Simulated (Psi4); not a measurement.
**C4H2 (1,3-butadiyne) at HSE06/aug-cc-pVDZ**

What is the energy change on altering one bond length of C4H2 (1,3-butadiyne) at HSE06/aug-cc-pVDZ? 

The calculation is run with Psi4 1.11.

### Step 1. Starting point

C4H2 has 6 atoms, charge 0, and is taken as a singlet. As SMILES, `C#CC#C`. The shape is that of a PBE0-D4/def2-TZVP optimisation.

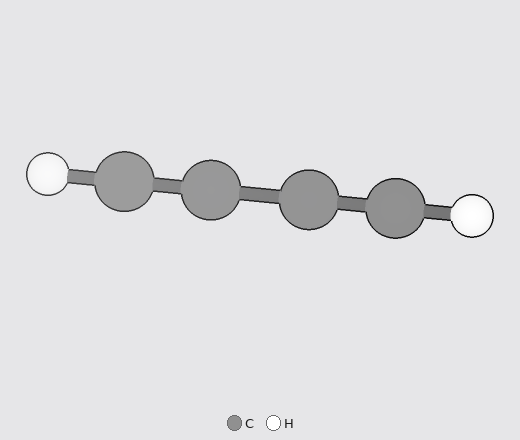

Viewed from a chosen angle; carbon grey, hydrogen white.

### Step 2. Energy and forces at HSE06/aug-cc-pVDZ

Contents of calc.in:

```
memory 2200 mb

molecule mol {
  0 1
  C      1.419140    -1.102190     0.574700
  C      0.512970    -0.398530     0.207720
  C     -0.513080     0.398350    -0.207780
  C     -1.419150     1.102170    -0.574710
  H      2.219890    -1.723930     0.898960
  H     -2.219770     1.724120    -0.898890
  symmetry c1
}

set {
  basis aug-cc-pVDZ
  puream true
  e_convergence 1e-09
  d_convergence 1e-08
  scf_type pk
  dft_radial_points 99
  dft_spherical_points 590
}

energy_value = gradient("hse06")
```

Command:

```
$ psi4 -i calc.in -o calc.out -n 1
```

calc.out:

```text
[...]
  Running in c1 symmetry.
[...]
  Nuclear repulsion =   77.394978153830465
[...]
  Multiplicity = 1
[...]
  Nalpha       = 13
  Nbeta        = 13
[...]
    Number of basis functions: 110
[...]
   @RKS iter   1:  -153.04115272117872   -5.84742e-01   5.89268e-03 ADIIS/DIIS
[...]
   @RKS iter  10:  -153.31624213870586   -7.52891e-11   3.33646e-09 DIIS
[...]
    Orbital Energies [Eh]
    ---------------------
    Doubly Occupied:
       1A    -10.256673     2A    -10.256042     3A    -10.246798
       4A    -10.246783     5A     -0.821635     6A     -0.763105
       7A     -0.641723     8A     -0.542850     9A     -0.519111
      10A     -0.362598    11A     -0.362598    12A     -0.268060
      13A     -0.268060
[...]
  @RKS Final Energy:  -153.31624213870586
   => Energetics <=
    Nuclear Repulsion Energy =             77.3949781538304649
    One-Electron Energy =                -357.8862623075914939
    Two-Electron Energy =                 144.3717878341079484
    DFT Exchange-Correlation Energy =     -17.1967458190527509
    Empirical Dispersion Energy =           0.0000000000000000
    VV10 Nonlocal Energy =                  0.0000000000000000
    Total Energy =                       -153.3162421387058600
[...]
 Multipole Moments:
 ------------------------------------------------------------------------------------
     Multipole            Electronic (a.u.)      Nuclear  (a.u.)        Total (a.u.)
 ------------------------------------------------------------------------------------
 L = 1.  Multiply by 2.5417464519 to convert [e a0] to [Debye]
 Dipole X            :         -0.0001971            0.0003054            0.0001083
 Dipole Y            :         -0.0000632            0.0000998            0.0000366
 Dipole Z            :          0.0000027           -0.0000018            0.0000009
 Magnitude           :                                                    0.0001143
[...]
  -Total Gradient:
     Atom            X                  Y                   Z
    ------   -----------------  -----------------  -----------------
       1       -0.000000367264     0.000000460513    -0.018958867306
       2       -0.000000894301     0.000000015309     0.016370654626
       3        0.000001761348     0.000000407542    -0.016363917586
       4       -0.000002982051    -0.000001868214     0.018952503017
       5        0.000001693219     0.000000152555    -0.004445270476
       6        0.000000787695     0.000000831789     0.004444898666
[...]
```

Run time: 36 s. Hardware: 1 thread of Intel Xeon 6975P-C (Granite Rapids), shared host; peak memory 0.98 GiB.

### Step 3. The distorted shape: the energy at HSE06/aug-cc-pVDZ

Contents of calc.dat:

```
memory 2200 MB

molecule system {
  0 1
  C      1.726976    -1.341271     0.699359
  C      0.820806    -0.637611     0.332379
  C     -0.513080     0.398350    -0.207780
  C     -1.419150     1.102170    -0.574710
  H      2.527726    -1.963011     1.023619
  H     -2.219770     1.724120    -0.898890
  units angstrom
  symmetry c1
}

set {
  puream               true
  e_convergence        1e-09
  d_convergence        1e-08
  scf_type             pk
  dft_radial_points    99
  dft_spherical_points 590
}

e_tot, wfn = energy('hse06/aug-cc-pVDZ', return_wfn=True)
oeprop(wfn, 'QUADRUPOLE', 'LOWDIN_CHARGES', 'MAYER_INDICES', title='HSE06')
print_variables()
```

Command:

```
$ psi4 -i calc.dat -o calc.out -n 1
```

calc.out:

```text
[...]
  Running in c1 symmetry.
[...]
  Nuclear repulsion =   71.353988586249386
[...]
  Multiplicity = 1
[...]
  Nalpha       = 13
  Nbeta        = 13
[...]
    Number of basis functions: 110
[...]
   @RKS iter   1:  -152.96397154819203   -8.05901e-01   6.21362e-03 DIIS/ADIIS
[...]
   @RKS iter  10:  -153.24084144345821    6.86668e-11   4.21655e-09 DIIS
[...]
    Orbital Energies [Eh]
    ---------------------
    Doubly Occupied:
       1A    -10.292841     2A    -10.292773     3A    -10.252868
       4A    -10.252852     5A     -0.794146     6A     -0.773471
       7A     -0.582364     8A     -0.549393     9A     -0.487773
      10A     -0.334060    11A     -0.334060    12A     -0.290668
      13A     -0.290668
[...]
  @RKS Final Energy:  -153.24084144345821
   => Energetics <=
    Nuclear Repulsion Energy =             71.3539885862493861
    One-Electron Energy =                -345.7933231518335333
    Two-Electron Energy =                 138.2715039903612535
    DFT Exchange-Correlation Energy =     -17.0730108682353041
    Empirical Dispersion Energy =           0.0000000000000000
    VV10 Nonlocal Energy =                  0.0000000000000000
    Total Energy =                       -153.2408414434582085
[...]
 Multipole Moments:
 ------------------------------------------------------------------------------------
     Multipole            Electronic (a.u.)      Nuclear  (a.u.)        Total (a.u.)
 ------------------------------------------------------------------------------------
 L = 1.  Multiply by 2.5417464519 to convert [e a0] to [Debye]
 Dipole X            :         -0.0001926            0.0003054            0.0001128
 Dipole Y            :         -0.0000620            0.0000998            0.0000378
 Dipole Z            :          0.0000021           -0.0000018            0.0000003
 Magnitude           :                                                    0.0001190
 L = 2.  Multiply by 1.3450342976 to convert [e a0^2] to [Debye ang]
 Quadrupole XX       :        -18.7775880            0.0000021          -18.7775859
 Quadrupole XY       :         -0.0000008            0.0000008            0.0000001
[...]
```

Run time: 24 s. Hardware: 1 thread of Intel Xeon 6975P-C (Granite Rapids), shared host; peak memory 0.98 GiB.

### Step 4. Summary of results

Level: HSE06/aug-cc-pVDZ.

| quantity | value |
| --- | --- |
| first shape: total energy | -153.31624 Eh |
| first shape: dipole moment | 0.00 D |
| first shape: HOMO energy | -7.29 eV |
| first shape: LUMO energy | -1.28 eV |
| first shape: HOMO–LUMO gap | 6.02 eV |
| first shape: largest force on an atom | 0.975 eV/Å |
| distorted shape: total energy | -153.24084 Eh |
| distorted shape: dipole moment | 0.00 D |
| distorted shape: HOMO energy | -7.91 eV |
| distorted shape: LUMO energy | -0.83 eV |
| distorted shape: HOMO–LUMO gap | 7.08 eV |
| energy change with the C2–C3 bond stretched from 1.364 to 1.773 Å | 2.052 eV |

With the C2–C3 bond stretched from 1.364 to 1.773 Å the energy rises by 2.05 eV (47 kcal/mol). The first shape isn't relaxed at this level, so the change isn't measured from a minimum. The largest force (first shape) is 0.97 eV/Å: the shape isn't a stationary point for this species at this level.
